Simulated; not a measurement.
# BHClF2: molecular dynamics (part 1 of 4)

System: BHClF2, multiplicity 2.
Method: UKS PBE/def2-SVP.

It belongs to a series of runs on one base structure; here: dynamics from the highest image of the converged band. Figures and captions count atoms from 1; the log counts them from 0 in places.

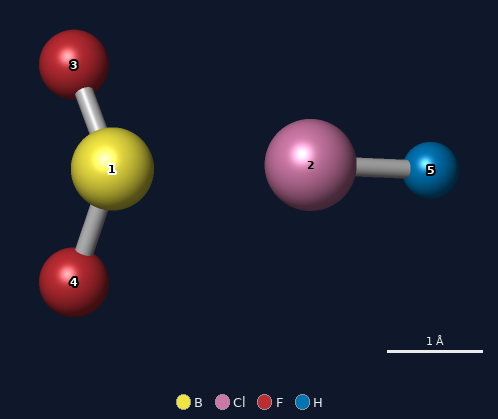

Figure 1. The input geometry (ball-and-stick view, seen at an oblique angle; atoms are numbered from 1 in the order of the input).

### Results in brief

| quantity | value |
| --- | --- |
| outcome | finished |
| mean temperature over the second half | 327 K |
| trajectory | 200 steps, 100 fs |
| ensemble | nve |
| temperature in the input | 100.0 K |
| time step | 0.5 fs |
| potential energy (last step) | −18629.8096 eV |
| mean-field energy (last step) | −18629.8096 eV |
| ⟨S²⟩ (last step) | 0.752 |
| largest force (length of the vector) (last step) | 0.921 eV/Å |
| hardware | 1 thread of Arm Neoverse V1, 24 GiB of memory available, shared host |
| wall time | 7.1 min |
| peak memory | 0.11 GiB |

So short a trajectory is not equilibrated.

### Input file
```yaml
crystal:
  periodic: [false, false, false]
  atoms:
    - { symbol: B, position_ang: [0.0003, 0.259059, 0.014001] }
    - { symbol: Cl, position_ang: [0.001337, 0.466213, 2.140664] }
    - { symbol: F, position_ang: [1.149712, -0.212687, -0.451902] }
    - { symbol: F, position_ang: [-1.151372, -0.207782, -0.451258] }
    - { symbol: H, position_ang: [2.3e-05, -0.304803, 3.318495] }
magnetization:
  spin_polarized: true
  initial_magnetization: 1
basis:
  gaussian: { orbitals: def2-SVP }
hamiltonian:
  xc: pbe
md:
  timestep: 0.5
  n_steps: 200
  ensemble: nve
  temperature: 100.0
  initial_velocities: maxwell_boltzmann
  seed: 3008
```

Command:
```bash
dft run input.yaml --threads 1 --pin off --max-ram 2048MiB --backend cpu --events-out ev --progress --plain --runs-dir out
```

### Output
```
Engine: dft, aarch64-unknown-linux-gnu
Functional definition: PBE
  parameter kappa = 0.804
  parameter beta = 0.06672455060314922
  exchange = pbe_x(kappa = kappa, mu = beta*pi^2/3)
  correlation = pbe_c(beta = beta)
703 factors; their error is unknown
mean field evaluation 1: about -18627.7929 eV, gradient 2.5e1 eV
mean field evaluation 2: about -18621.7191 eV, gradient 4.9e1 eV
mean field evaluation 4: about -18629.6898 eV, gradient 1.3e0 eV
mean field evaluation 8: about -18629.7010 eV, gradient 5.3e-2 eV
mean field evaluation 16: about -18629.6649 eV, gradient 8.6e-5 eV
mean field -18629.66488561 eV, -684.6275569059 hartree, gradient 1.2e-5 eV, S^2 0.754866; 0 other end points of the search recorded, 0 dependent functions left out
the calculation of the forces begins
reference -18629.66491678 eV, -684.6275580511 hartree; 21, 20 occupied and 44, 45 virtual orbitals, 703 factors
md step     0: t =     0.00 fs  T =   100.0 K  F+E_penalty+E_count = -18629.66488561 eV  E_kin = 0.038778 eV  conserved = -18629.62610761 eV  (31 SCF iters)
these checks for a lower state are left out or cut short: starts, cluster_reference, orbital_swaps, neighbouring_geometries, increment
703 factors; their error is unknown
mean field -18629.66435096 eV, -684.6275372577 hartree, gradient 3.5e-5 eV, S^2 0.754729; 0 other end points of the search recorded, 0 dependent functions left out
the calculation of the forces begins
reference -18629.66438204 eV, -684.6275383998 hartree; 21, 20 occupied and 44, 45 virtual orbitals, 703 factors
md step     1: t =     0.50 fs  T =    98.6 K  F+E_penalty+E_count = -18629.66435096 eV  E_kin = 0.038243 eV  conserved = -18629.62610760 eV  (27 SCF iters)
[... from here on the SCF iterations and repeated set-up lines of each step are left out, up to the last step ...]
md step     2: t =     1.00 fs  T =    94.6 K  F+E_penalty+E_count = -18629.66277277 eV  E_kin = 0.036672 eV  conserved = -18629.62610091 eV  (28 SCF iters)
md step     3: t =     1.50 fs  T =    88.1 K  F+E_penalty+E_count = -18629.66027000 eV  E_kin = 0.034182 eV  conserved = -18629.62608755 eV  (27 SCF iters)
md step     4: t =     2.00 fs  T =    79.9 K  F+E_penalty+E_count = -18629.65706533 eV  E_kin = 0.030997 eV  conserved = -18629.62606854 eV  (28 SCF iters)
md step     5: t =     2.50 fs  T =    70.7 K  F+E_penalty+E_count = -18629.65346835 eV  E_kin = 0.027422 eV  conserved = -18629.62604596 eV  (28 SCF iters)
md step     6: t =     3.00 fs  T =    61.4 K  F+E_penalty+E_count = -18629.64984171 eV  E_kin = 0.023819 eV  conserved = -18629.62602284 eV  (28 SCF iters)
md step     7: t =     3.50 fs  T =    53.0 K  F+E_penalty+E_count = -18629.64655359 eV  E_kin = 0.020551 eV  conserved = -18629.62600264 eV  (26 SCF iters)
md step     8: t =     4.00 fs  T =    46.3 K  F+E_penalty+E_count = -18629.64392401 eV  E_kin = 0.017935 eV  conserved = -18629.62598852 eV  (25 SCF iters)
md step     9: t =     4.50 fs  T =    41.8 K  F+E_penalty+E_count = -18629.64217611 eV  E_kin = 0.016193 eV  conserved = -18629.62598266 eV  (21 SCF iters)
md step    10: t =     5.00 fs  T =    39.8 K  F+E_penalty+E_count = -18629.64140380 eV  E_kin = 0.015418 eV  conserved = -18629.62598555 eV  (21 SCF iters)
md step    11: t =     5.50 fs  T =    40.1 K  F+E_penalty+E_count = -18629.64156359 eV  E_kin = 0.015568 eV  conserved = -18629.62599594 eV  (24 SCF iters)
md step    12: t =     6.00 fs  T =    42.5 K  F+E_penalty+E_count = -18629.64249250 eV  E_kin = 0.016481 eV  conserved = -18629.62601133 eV  (25 SCF iters)
md step    13: t =     6.50 fs  T =    46.2 K  F+E_penalty+E_count = -18629.64394644 eV  E_kin = 0.017918 eV  conserved = -18629.62602862 eV  (26 SCF iters)
md step    14: t =     7.00 fs  T =    50.6 K  F+E_penalty+E_count = -18629.64564895 eV  E_kin = 0.019604 eV  conserved = -18629.62604478 eV  (25 SCF iters)
md step    15: t =     7.50 fs  T =    54.9 K  F+E_penalty+E_count = -18629.64733857 eV  E_kin = 0.021281 eV  conserved = -18629.62605749 eV  (29 SCF iters)
md step    16: t =     8.00 fs  T =    58.6 K  F+E_penalty+E_count = -18629.64880567 eV  E_kin = 0.022740 eV  conserved = -18629.62606547 eV  (30 SCF iters)
md step    17: t =     8.50 fs  T =    61.5 K  F+E_penalty+E_count = -18629.64991362 eV  E_kin = 0.023845 eV  conserved = -18629.62606846 eV  (30 SCF iters)
md step    18: t =     9.00 fs  T =    63.3 K  F+E_penalty+E_count = -18629.65060394 eV  E_kin = 0.024537 eV  conserved = -18629.62606706 eV  (30 SCF iters)
md step    19: t =     9.50 fs  T =    64.0 K  F+E_penalty+E_count = -18629.65088855 eV  E_kin = 0.024826 eV  conserved = -18629.62606233 eV  (30 SCF iters)
md step    20: t =    10.00 fs  T =    63.9 K  F+E_penalty+E_count = -18629.65083388 eV  E_kin = 0.024778 eV  conserved = -18629.62605554 eV  (30 SCF iters)
md step    21: t =    10.50 fs  T =    63.2 K  F+E_penalty+E_count = -18629.65054138 eV  E_kin = 0.024493 eV  conserved = -18629.62604791 eV  (30 SCF iters)
md step    22: t =    11.00 fs  T =    62.1 K  F+E_penalty+E_count = -18629.65012841 eV  E_kin = 0.024088 eV  conserved = -18629.62604047 eV  (29 SCF iters)
md step    23: t =    11.50 fs  T =    61.1 K  F+E_penalty+E_count = -18629.64971162 eV  E_kin = 0.023678 eV  conserved = -18629.62603399 eV  (25 SCF iters)
md step    24: t =    12.00 fs  T =    60.3 K  F+E_penalty+E_count = -18629.64939405 eV  E_kin = 0.023365 eV  conserved = -18629.62602904 eV  (25 SCF iters)
md step    25: t =    12.50 fs  T =    59.9 K  F+E_penalty+E_count = -18629.64925596 eV  E_kin = 0.023230 eV  conserved = -18629.62602593 eV  (25 SCF iters)
md step    26: t =    13.00 fs  T =    60.1 K  F+E_penalty+E_count = -18629.64934889 eV  E_kin = 0.023324 eV  conserved = -18629.62602485 eV  (24 SCF iters)
md step    27: t =    13.50 fs  T =    61.0 K  F+E_penalty+E_count = -18629.64969230 eV  E_kin = 0.023666 eV  conserved = -18629.62602588 eV  (26 SCF iters)
md step    28: t =    14.00 fs  T =    62.5 K  F+E_penalty+E_count = -18629.65027215 eV  E_kin = 0.024243 eV  conserved = -18629.62602900 eV  (26 SCF iters)
md step    29: t =    14.50 fs  T =    64.5 K  F+E_penalty+E_count = -18629.65104102 eV  E_kin = 0.025007 eV  conserved = -18629.62603414 eV  (27 SCF iters)
md step    30: t =    15.00 fs  T =    66.7 K  F+E_penalty+E_count = -18629.65191986 eV  E_kin = 0.025879 eV  conserved = -18629.62604108 eV  (26 SCF iters)
md step    31: t =    15.50 fs  T =    69.0 K  F+E_penalty+E_count = -18629.65280169 eV  E_kin = 0.026752 eV  conserved = -18629.62604936 eV  (30 SCF iters)
md step    32: t =    16.00 fs  T =    70.9 K  F+E_penalty+E_count = -18629.65355875 eV  E_kin = 0.027500 eV  conserved = -18629.62605858 eV  (29 SCF iters)
md step    33: t =    16.50 fs  T =    72.2 K  F+E_penalty+E_count = -18629.65405224 eV  E_kin = 0.027985 eV  conserved = -18629.62606772 eV  (30 SCF iters)
md step    34: t =    17.00 fs  T =    72.4 K  F+E_penalty+E_count = -18629.65414798 eV  E_kin = 0.028072 eV  conserved = -18629.62607554 eV  (29 SCF iters)
md step    35: t =    17.50 fs  T =    71.3 K  F+E_penalty+E_count = -18629.65373607 eV  E_kin = 0.027656 eV  conserved = -18629.62608054 eV  (29 SCF iters)
md step    36: t =    18.00 fs  T =    68.8 K  F+E_penalty+E_count = -18629.65275420 eV  E_kin = 0.026673 eV  conserved = -18629.62608117 eV  (27 SCF iters)
md step    37: t =    18.50 fs  T =    64.8 K  F+E_penalty+E_count = -18629.65121107 eV  E_kin = 0.025135 eV  conserved = -18629.62607617 eV  (28 SCF iters)
md step    38: t =    19.00 fs  T =    59.7 K  F+E_penalty+E_count = -18629.64920486 eV  E_kin = 0.023140 eV  conserved = -18629.62606499 eV  (28 SCF iters)
md step    39: t =    19.50 fs  T =    53.8 K  F+E_penalty+E_count = -18629.64692978 eV  E_kin = 0.020882 eV  conserved = -18629.62604826 eV  (29 SCF iters)
md step    40: t =    20.00 fs  T =    48.1 K  F+E_penalty+E_count = -18629.64466416 eV  E_kin = 0.018636 eV  conserved = -18629.62602807 eV  (28 SCF iters)
md step    41: t =    20.50 fs  T =    43.1 K  F+E_penalty+E_count = -18629.64273659 eV  E_kin = 0.016729 eV  conserved = -18629.62600780 eV  (26 SCF iters)
md step    42: t =    21.00 fs  T =    39.9 K  F+E_penalty+E_count = -18629.64147217 eV  E_kin = 0.015481 eV  conserved = -18629.62599160 eV  (27 SCF iters)
md step    43: t =    21.50 fs  T =    39.1 K  F+E_penalty+E_count = -18629.64112828 eV  E_kin = 0.015145 eV  conserved = -18629.62598333 eV  (26 SCF iters)
md step    44: t =    22.00 fs  T =    40.9 K  F+E_penalty+E_count = -18629.64183536 eV  E_kin = 0.015850 eV  conserved = -18629.62598544 eV  (30 SCF iters)
md step    45: t =    22.50 fs  T =    45.3 K  F+E_penalty+E_count = -18629.64355953 eV  E_kin = 0.017561 eV  conserved = -18629.62599817 eV  (25 SCF iters)
md step    46: t =    23.00 fs  T =    51.8 K  F+E_penalty+E_count = -18629.64609940 eV  E_kin = 0.020080 eV  conserved = -18629.62601935 eV  (24 SCF iters)
md step    47: t =    23.50 fs  T =    59.5 K  F+E_penalty+E_count = -18629.64911958 eV  E_kin = 0.023075 eV  conserved = -18629.62604498 eV  (26 SCF iters)
md step    48: t =    24.00 fs  T =    67.4 K  F+E_penalty+E_count = -18629.65221255 eV  E_kin = 0.026142 eV  conserved = -18629.62607029 eV  (28 SCF iters)
md step    49: t =    24.50 fs  T =    74.5 K  F+E_penalty+E_count = -18629.65497250 eV  E_kin = 0.028882 eV  conserved = -18629.62609097 eV  (29 SCF iters)
md step    50: t =    25.00 fs  T =    79.8 K  F+E_penalty+E_count = -18629.65706330 eV  E_kin = 0.030959 eV  conserved = -18629.62610398 eV  (30 SCF iters)
md step    51: t =    25.50 fs  T =    82.9 K  F+E_penalty+E_count = -18629.65826659 eV  E_kin = 0.032159 eV  conserved = -18629.62610805 eV  (30 SCF iters)
md step    52: t =    26.00 fs  T =    83.6 K  F+E_penalty+E_count = -18629.65850372 eV  E_kin = 0.032400 eV  conserved = -18629.62610352 eV  (30 SCF iters)
md step    53: t =    26.50 fs  T =    81.9 K  F+E_penalty+E_count = -18629.65783216 eV  E_kin = 0.031740 eV  conserved = -18629.62609193 eV  (30 SCF iters)
md step    54: t =    27.00 fs  T =    78.3 K  F+E_penalty+E_count = -18629.65642266 eV  E_kin = 0.030347 eV  conserved = -18629.62607545 eV  (29 SCF iters)
md step    55: t =    27.50 fs  T =    73.4 K  F+E_penalty+E_count = -18629.65452546 eV  E_kin = 0.028469 eV  conserved = -18629.62605663 eV  (30 SCF iters)
md step    56: t =    28.00 fs  T =    68.1 K  F+E_penalty+E_count = -18629.65243191 eV  E_kin = 0.026394 eV  conserved = -18629.62603768 eV  (26 SCF iters)
md step    57: t =    28.50 fs  T =    63.0 K  F+E_penalty+E_count = -18629.65043862 eV  E_kin = 0.024418 eV  conserved = -18629.62602051 eV  (26 SCF iters)
md step    58: t =    29.00 fs  T =    58.8 K  F+E_penalty+E_count = -18629.64881636 eV  E_kin = 0.022810 eV  conserved = -18629.62600660 eV  (24 SCF iters)
md step    59: t =    29.50 fs  T =    56.2 K  F+E_penalty+E_count = -18629.64778531 eV  E_kin = 0.021788 eV  conserved = -18629.62599708 eV  (22 SCF iters)
md step    60: t =    30.00 fs  T =    55.5 K  F+E_penalty+E_count = -18629.64749703 eV  E_kin = 0.021504 eV  conserved = -18629.62599268 eV  (23 SCF iters)
md step    61: t =    30.50 fs  T =    56.8 K  F+E_penalty+E_count = -18629.64802205 eV  E_kin = 0.022028 eV  conserved = -18629.62599372 eV  (25 SCF iters)
md step    62: t =    31.00 fs  T =    60.2 K  F+E_penalty+E_count = -18629.64934311 eV  E_kin = 0.023343 eV  conserved = -18629.62600039 eV  (26 SCF iters)
md step    63: t =    31.50 fs  T =    65.3 K  F+E_penalty+E_count = -18629.65135360 eV  E_kin = 0.025341 eV  conserved = -18629.62601248 eV  (27 SCF iters)
md step    64: t =    32.00 fs  T =    71.8 K  F+E_penalty+E_count = -18629.65386183 eV  E_kin = 0.027832 eV  conserved = -18629.62602936 eV  (26 SCF iters)
md step    65: t =    32.50 fs  T =    78.8 K  F+E_penalty+E_count = -18629.65660244 eV  E_kin = 0.030553 eV  conserved = -18629.62604986 eV  (28 SCF iters)
md step    66: t =    33.00 fs  T =    85.6 K  F+E_penalty+E_count = -18629.65925670 eV  E_kin = 0.033185 eV  conserved = -18629.62607200 eV  (29 SCF iters)
md step    67: t =    33.50 fs  T =    91.3 K  F+E_penalty+E_count = -18629.66148404 eV  E_kin = 0.035391 eV  conserved = -18629.62609344 eV  (31 SCF iters)
md step    68: t =    34.00 fs  T =    95.0 K  F+E_penalty+E_count = -18629.66296351 eV  E_kin = 0.036853 eV  conserved = -18629.62611067 eV  (29 SCF iters)
md step    69: t =    34.50 fs  T =    96.3 K  F+E_penalty+E_count = -18629.66344614 eV  E_kin = 0.037326 eV  conserved = -18629.62612020 eV  (29 SCF iters)
md step    70: t =    35.00 fs  T =    94.6 K  F+E_penalty+E_count = -18629.66280914 eV  E_kin = 0.036690 eV  conserved = -18629.62611890 eV  (27 SCF iters)
md step    71: t =    35.50 fs  T =    90.3 K  F+E_penalty+E_count = -18629.66110229 eV  E_kin = 0.034997 eV  conserved = -18629.62610508 eV  (27 SCF iters)
md step    72: t =    36.00 fs  T =    83.8 K  F+E_penalty+E_count = -18629.65857093 eV  E_kin = 0.032491 eV  conserved = -18629.62607947 eV  (27 SCF iters)
md step    73: t =    36.50 fs  T =    76.3 K  F+E_penalty+E_count = -18629.65564055 eV  E_kin = 0.029595 eV  conserved = -18629.62604591 eV  (28 SCF iters)
md step    74: t =    37.00 fs  T =    69.2 K  F+E_penalty+E_count = -18629.65285439 eV  E_kin = 0.026843 eV  conserved = -18629.62601116 eV  (29 SCF iters)
md step    75: t =    37.50 fs  T =    63.9 K  F+E_penalty+E_count = -18629.65076867 eV  E_kin = 0.024786 eV  conserved = -18629.62598294 eV  (26 SCF iters)
md step    76: t =    38.00 fs  T =    61.5 K  F+E_penalty+E_count = -18629.64982977 eV  E_kin = 0.023861 eV  conserved = -18629.62596847 eV  (26 SCF iters)
md step    77: t =    38.50 fs  T =    62.6 K  F+E_penalty+E_count = -18629.65026557 eV  E_kin = 0.024294 eV  conserved = -18629.62597150 eV  (25 SCF iters)
md step    78: t =    39.00 fs  T =    67.1 K  F+E_penalty+E_count = -18629.65202859 eV  E_kin = 0.026037 eV  conserved = -18629.62599113 eV  (26 SCF iters)
md step    79: t =    39.50 fs  T =    74.2 K  F+E_penalty+E_count = -18629.65481038 eV  E_kin = 0.028788 eV  conserved = -18629.62602208 eV  (25 SCF iters)
md step    80: t =    40.00 fs  T =    82.7 K  F+E_penalty+E_count = -18629.65812283 eV  E_kin = 0.032067 eV  conserved = -18629.62605632 eV  (28 SCF iters)
md step    81: t =    40.50 fs  T =    91.1 K  F+E_penalty+E_count = -18629.66142030 eV  E_kin = 0.035334 eV  conserved = -18629.62608619 eV  (29 SCF iters)
md step    82: t =    41.00 fs  T =    98.3 K  F+E_penalty+E_count = -18629.66422250 eV  E_kin = 0.038117 eV  conserved = -18629.62610567 eV  (29 SCF iters)
md step    83: t =    41.50 fs  T =   103.4 K  F+E_penalty+E_count = -18629.66620816 eV  E_kin = 0.040096 eV  conserved = -18629.62611205 eV  (29 SCF iters)
md step    84: t =    42.00 fs  T =   106.1 K  F+E_penalty+E_count = -18629.66725978 eV  E_kin = 0.041154 eV  conserved = -18629.62610570 eV  (30 SCF iters)
md step    85: t =    42.50 fs  T =   106.7 K  F+E_penalty+E_count = -18629.66746028 eV  E_kin = 0.041371 eV  conserved = -18629.62608947 eV  (29 SCF iters)
md step    86: t =    43.00 fs  T =   105.7 K  F+E_penalty+E_count = -18629.66705229 eV  E_kin = 0.040985 eV  conserved = -18629.62606723 eV  (30 SCF iters)
md step    87: t =    43.50 fs  T =   104.0 K  F+E_penalty+E_count = -18629.66637803 eV  E_kin = 0.040335 eV  conserved = -18629.62604311 eV  (29 SCF iters)
md step    88: t =    44.00 fs  T =   102.6 K  F+E_penalty+E_count = -18629.66581383 eV  E_kin = 0.039793 eV  conserved = -18629.62602086 eV  (30 SCF iters)
md step    89: t =    44.50 fs  T =   102.4 K  F+E_penalty+E_count = -18629.66571026 eV  E_kin = 0.039707 eV  conserved = -18629.62600344 eV  (26 SCF iters)
md step    90: t =    45.00 fs  T =   104.1 K  F+E_penalty+E_count = -18629.66634327 eV  E_kin = 0.040350 eV  conserved = -18629.62599304 eV  (30 SCF iters)
md step    91: t =    45.50 fs  T =   108.0 K  F+E_penalty+E_count = -18629.66787828 eV  E_kin = 0.041887 eV  conserved = -18629.62599105 eV  (26 SCF iters)
md step    92: t =    46.00 fs  T =   114.4 K  F+E_penalty+E_count = -18629.67034698 eV  E_kin = 0.044349 eV  conserved = -18629.62599818 eV  (27 SCF iters)
md step    93: t =    46.50 fs  T =   122.8 K  F+E_penalty+E_count = -18629.67363665 eV  E_kin = 0.047622 eV  conserved = -18629.62601435 eV  (29 SCF iters)
md step    94: t =    47.00 fs  T =   132.7 K  F+E_penalty+E_count = -18629.67749244 eV  E_kin = 0.051454 eV  conserved = -18629.62603861 eV  (29 SCF iters)
md step    95: t =    47.50 fs  T =   143.0 K  F+E_penalty+E_count = -18629.68153502 eV  E_kin = 0.055466 eV  conserved = -18629.62606884 eV  (29 SCF iters)
md step    96: t =    48.00 fs  T =   152.7 K  F+E_penalty+E_count = -18629.68529656 eV  E_kin = 0.059195 eV  conserved = -18629.62610158 eV  (28 SCF iters)
md step    97: t =    48.50 fs  T =   160.3 K  F+E_penalty+E_count = -18629.68827860 eV  E_kin = 0.062147 eV  conserved = -18629.62613185 eV  (28 SCF iters)
md step    98: t =    49.00 fs  T =   164.7 K  F+E_penalty+E_count = -18629.69003195 eV  E_kin = 0.063878 eV  conserved = -18629.62615353 eV  (28 SCF iters)
md step    99: t =    49.50 fs  T =   165.3 K  F+E_penalty+E_count = -18629.69025285 eV  E_kin = 0.064093 eV  conserved = -18629.62616027 eV  (28 SCF iters)
md step   100: t =    50.00 fs  T =   161.8 K  F+E_penalty+E_count = -18629.68887950 eV  E_kin = 0.062732 eV  conserved = -18629.62614738 eV  (28 SCF iters)
md step   101: t =    50.50 fs  T =   154.9 K  F+E_penalty+E_count = -18629.68616132 eV  E_kin = 0.060048 eV  conserved = -18629.62611349 eV  (29 SCF iters)
md step   102: t =    51.00 fs  T =   146.0 K  F+E_penalty+E_count = -18629.68267008 eV  E_kin = 0.056607 eV  conserved = -18629.62606321 eV  (28 SCF iters)
md step   103: t =    51.50 fs  T =   137.2 K  F+E_penalty+E_count = -18629.67922356 eV  E_kin = 0.053217 eV  conserved = -18629.62600682 eV  (28 SCF iters)
md step   104: t =    52.00 fs  T =   130.9 K  F+E_penalty+E_count = -18629.67672128 eV  E_kin = 0.050763 eV  conserved = -18629.62595868 eV  (28 SCF iters)
md step   105: t =    52.50 fs  T =   128.9 K  F+E_penalty+E_count = -18629.67592415 eV  E_kin = 0.049992 eV  conserved = -18629.62593227 eV  (26 SCF iters)
```
